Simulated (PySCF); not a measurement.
**C₆H₁₀Si: saddle-point search**

The run: saddle-point search of C₆H₁₀Si. Method and program: PBE0-D3(BJ)/def2-SVP saddle search from the GFN2-xTB point and Hessian, gas phase (PySCF 2.14.0).

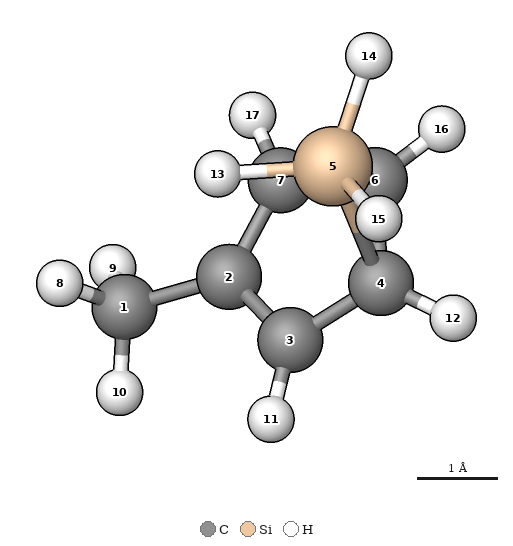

**Figure 1.** The structure as given in the input (ball-and-stick view, seen at a tilt; atoms are numbered from 1 in the order of the input).

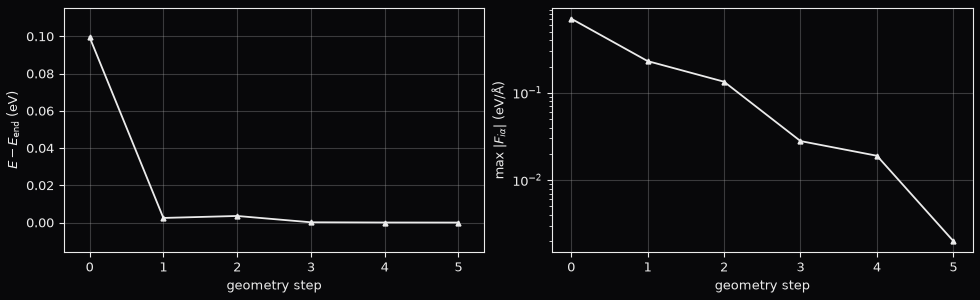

**Figure 2.** Progress of the saddle-point search, step by step (steps are counted from 0).

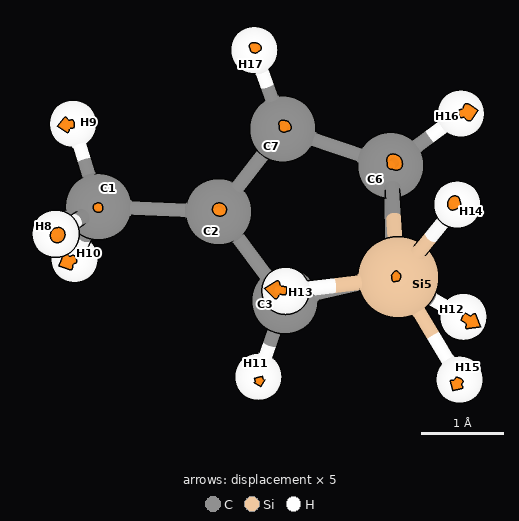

**Figure 3.** The starting structure with the displacements as orange arrows, magnified 5 times (ball-and-stick view, seen at a tilt). The two geometries are laid on each other by the best rigid fit. H13 moves most after the best rigid fit: 0.060 Å. By element the largest moves are H 0.060 Å, C 0.056 Å, Si 0.025 Å. Among the contacts that change: Si5–H14 1.471 → 1.504 Å, C4–Si5 2.096 → 2.127 Å, Si5–H13 1.452 → 1.484 Å, C3–H11 1.076 → 1.091 Å. Among the angles that change: Si5–C4–H12 108.2° → 105.1°. Over 5 geometry steps the energy falls by 0.100 eV. The largest force component goes from 0.71 to 0.002 eV/Å. (Atoms are counted from 1 in the order of the input.)

The input that produced these results follows, with the program's output.

Input file
```
{"job": {"xc": "PBE0", "basis": "def2-SVP", "kind": "refine"}, "charge": 0, "multiplicity": 1}
C      0.140461    -2.499218     0.096273
C     -0.220751    -1.053443     0.199692
C     -0.962984    -0.332960    -0.730519
C     -1.048100     1.006858    -0.314783
Si     0.832620     1.884374    -0.606306
C     -0.328906     1.095999     0.949538
C      0.151675    -0.194797     1.228981
H      1.092234    -2.618612    -0.424465
H      0.240113    -2.941557     1.085618
H     -0.618868    -3.045489    -0.459871
H     -1.390263    -0.729387    -1.634365
H     -1.798522     1.706136    -0.637884
H      1.674904     0.771524    -1.007638
H      1.560938     2.843638     0.238791
H      0.424376     2.703857    -1.758070
H     -0.479367     1.869615     1.681250
H      0.730442    -0.466536     2.093757
```

The first line tells a small driver script what to run in PySCF; the rest is the geometry in Å.

Launched with:
```bash
OMP_NUM_THREADS=1 python <driver script> task.json out
```

Log
```
step      E/eV     max force
  0    -14243.65740   0.7109
  1    -14243.75451   0.2870
  2    -14243.75345   0.1755
  3    -14243.75684   0.0371
  4    -14243.75696   0.0256
  5    -14243.75699   0.0024
```

Trajectory as extended XYZ (Å, eV, eV/Å), 6 frames, from step=0 to step=5
```
17
Properties=species:S:1:pos:R:3:forces:R:3 step=0 energy=-14243.65740
C     0.1405   -2.4992    0.0963   -0.0330   0.4970  -0.0160
C    -0.2208   -1.0534    0.1997   -0.0200  -0.7080   0.0610
C    -0.9630   -0.3330   -0.7305   -0.0220   0.1650  -0.1140
C    -1.0481    1.0069   -0.3148   -0.1320  -0.2220   0.2840
Si    0.8326    1.8844   -0.6063   -0.2910  -0.0670   0.1700
C    -0.3289    1.0960    0.9495   -0.2990  -0.2440  -0.0060
C     0.1517   -0.1948    1.2290    0.0760   0.1760   0.0590
H     1.0922   -2.6186   -0.4245    0.3270  -0.1420  -0.1720
H     0.2401   -2.9416    1.0856    0.0490  -0.2310   0.3220
H    -0.6189   -3.0455   -0.4599   -0.2340  -0.2660  -0.1860
H    -1.3903   -0.7294   -1.6344   -0.1690  -0.1860  -0.5220
H    -1.7985    1.7061   -0.6379   -0.2930   0.5090  -0.2610
H     1.6749    0.7715   -1.0076    0.4000  -0.4640  -0.1950
H     1.5609    2.8436    0.2388    0.3350   0.4030   0.3010
H     0.4244    2.7039   -1.7581   -0.1100   0.3490  -0.4820
H    -0.4794    1.8696    1.6813    0.0430   0.5500   0.3290
H     0.7304   -0.4665    2.0938    0.3720  -0.1180   0.4280
17
Properties=species:S:1:pos:R:3:forces:R:3 step=1 energy=-14243.75451
C     0.1552   -2.4968    0.0875    0.0070  -0.1120   0.0160
C    -0.2540   -1.0663    0.2188    0.0480   0.0470  -0.0280
C    -0.9937   -0.3333   -0.7240   -0.0780  -0.1060  -0.0940
C    -1.0978    1.0054   -0.2893   -0.1040   0.2090  -0.1670
Si    0.8320    1.8685   -0.6020   -0.0770  -0.0140   0.0430
C    -0.3803    1.0945    0.9787    0.0760   0.2310   0.1450
C     0.1251   -0.1945    1.2529    0.0450  -0.0880   0.1230
H     1.1074   -2.5969   -0.4628   -0.0390   0.0120   0.0210
H     0.2976   -2.9669    1.0740   -0.0090   0.0360  -0.0610
H    -0.6010   -3.0818   -0.4599    0.0380   0.0300   0.0240
H    -1.3946   -0.7239   -1.6621    0.0310   0.0310   0.0500
H    -1.8033    1.7560   -0.6642    0.1010  -0.1170   0.0570
H     1.6837    0.7233   -1.0034    0.0040  -0.0260   0.0000
H     1.6012    2.8465    0.2430   -0.0140  -0.0140   0.0070
H     0.4494    2.7032   -1.7936   -0.0120  -0.0150   0.0120
H    -0.4696    1.9215    1.6923    0.0100  -0.1240  -0.0980
H     0.7427   -0.4585    2.1142   -0.0270   0.0210  -0.0520
17
Properties=species:S:1:pos:R:3:forces:R:3 step=2 energy=-14243.75345
C     0.1739   -2.4793    0.0755    0.0130   0.0730   0.0100
C    -0.2659   -1.0543    0.2238   -0.0040  -0.1020   0.0200
C    -1.0133   -0.3252   -0.7172    0.0490   0.0650   0.0420
C    -1.1095    1.0198   -0.2880    0.0680  -0.1240   0.1040
Si    0.8294    1.8320   -0.5961    0.0590   0.0090  -0.0380
C    -0.3923    1.1085    0.9864   -0.0450  -0.1340  -0.0980
C     0.1034   -0.1868    1.2662   -0.0170   0.0570  -0.0770
H     1.1165   -2.5433   -0.4973   -0.0550  -0.0110   0.0330
H     0.3526   -2.9531    1.0530   -0.0120   0.0340  -0.0240
H    -0.5758   -3.0797   -0.4607   -0.0030   0.0100  -0.0030
H    -1.4045   -0.7107   -1.6587   -0.0010  -0.0150  -0.0140
H    -1.8078    1.7686   -0.6606   -0.0340   0.0490  -0.0350
H     1.6571    0.6583   -0.9782   -0.0220   0.0530   0.0070
H     1.6206    2.8018    0.2395   -0.0200  -0.0010  -0.0100
H     0.4718    2.6573   -1.8031    0.0000  -0.0030   0.0260
H    -0.4815    1.9332    1.6928    0.0090   0.0540   0.0430
H     0.7252   -0.4471    2.1226    0.0140  -0.0150   0.0130
17
Properties=species:S:1:pos:R:3:forces:R:3 step=3 energy=-14243.75684
C     0.1554   -2.4970    0.0878   -0.0030   0.0120  -0.0110
C    -0.2497   -1.0634    0.2166   -0.0090  -0.0130   0.0050
C    -0.9954   -0.3328   -0.7238    0.0060   0.0120  -0.0030
C    -1.0958    1.0094   -0.2917    0.0080  -0.0230   0.0280
Si    0.8269    1.8653   -0.6014    0.0100   0.0010  -0.0040
C    -0.3742    1.0988    0.9782   -0.0170  -0.0230  -0.0120
C     0.1284   -0.1935    1.2532    0.0060   0.0100  -0.0030
H     1.1167   -2.5977   -0.4432    0.0050   0.0010  -0.0020
H     0.2760   -2.9687    1.0737    0.0030  -0.0040   0.0110
H    -0.5910   -3.0755   -0.4761   -0.0010   0.0040   0.0000
H    -1.3937   -0.7214   -1.6617    0.0030   0.0000   0.0030
H    -1.8043    1.7534   -0.6588   -0.0020   0.0170  -0.0140
H     1.6770    0.7177   -1.0044   -0.0040   0.0020   0.0020
H     1.5992    2.8421    0.2423   -0.0080  -0.0050  -0.0010
H     0.4422    2.7000   -1.7920   -0.0020  -0.0040   0.0060
H    -0.4681    1.9191    1.6916    0.0090   0.0140   0.0030
H     0.7504   -0.4557    2.1099   -0.0040   0.0010  -0.0070
17
Properties=species:S:1:pos:R:3:forces:R:3 step=4 energy=-14243.75696
C     0.1579   -2.4942    0.0863   -0.0060   0.0000  -0.0040
C    -0.2525   -1.0627    0.2186    0.0040   0.0000  -0.0050
C    -0.9985   -0.3320   -0.7214   -0.0040  -0.0070   0.0030
C    -1.0989    1.0097   -0.2888   -0.0100   0.0190  -0.0140
Si    0.8267    1.8598   -0.6022   -0.0110   0.0000   0.0070
C    -0.3761    1.0993    0.9795    0.0060   0.0180   0.0160
C     0.1273   -0.1924    1.2542   -0.0030  -0.0070   0.0050
H     1.1252   -2.5888   -0.4351    0.0010   0.0000   0.0000
H     0.2699   -2.9709    1.0710    0.0020  -0.0040   0.0040
H    -0.5810   -3.0716   -0.4887    0.0020   0.0040   0.0030
H    -1.3974   -0.7208   -1.6588    0.0010   0.0000  -0.0030
H    -1.8031    1.7570   -0.6601    0.0110  -0.0120   0.0060
H     1.6727    0.7095   -1.0045    0.0020   0.0000   0.0000
H     1.6001    2.8356    0.2408    0.0020   0.0000  -0.0010
H     0.4408    2.6939   -1.7920    0.0010   0.0010  -0.0020
H    -0.4636    1.9230    1.6911    0.0010  -0.0140  -0.0130
H     0.7504   -0.4544    2.1100    0.0010   0.0020  -0.0020
17
Properties=species:S:1:pos:R:3:forces:R:3 step=5 energy=-14243.75699
C     0.1573   -2.4948    0.0867    0.0010   0.0000   0.0010
C    -0.2521   -1.0630    0.2185   -0.0010   0.0000   0.0000
C    -0.9981   -0.3324   -0.7216    0.0000   0.0010  -0.0020
C    -1.0983    1.0096   -0.2896   -0.0010  -0.0010   0.0020
Si    0.8262    1.8610   -0.6017    0.0020  -0.0010   0.0000
C    -0.3757    1.0993    0.9793   -0.0020  -0.0010  -0.0010
C     0.1273   -0.1926    1.2542    0.0010   0.0000   0.0000
H     1.1237   -2.5903   -0.4362   -0.0010   0.0000   0.0000
H     0.2708   -2.9714    1.0716    0.0000   0.0010  -0.0010
H    -0.5829   -3.0719   -0.4866   -0.0010   0.0000   0.0000
H    -1.3961   -0.7212   -1.6595    0.0010   0.0000   0.0010
H    -1.8028    1.7561   -0.6604    0.0010   0.0000  -0.0010
H     1.6730    0.7115   -1.0051    0.0000   0.0000   0.0000
H     1.6004    2.8362    0.2413   -0.0010   0.0000   0.0000
H     0.4406    2.6959   -1.7914    0.0000   0.0000   0.0000
H    -0.4640    1.9224    1.6906    0.0010   0.0000   0.0000
H     0.7508   -0.4542    2.1098   -0.0010   0.0000  -0.0010
```

Key numbers

- outcome: converged
- total energy: −523.448419 hartree
- hardware: 1 CPU thread, shared host
- wall time: 72 s
- peak memory: 0.62 GiB

Hardware used: one thread of Arm Neoverse V2. The machine was shared with other jobs.
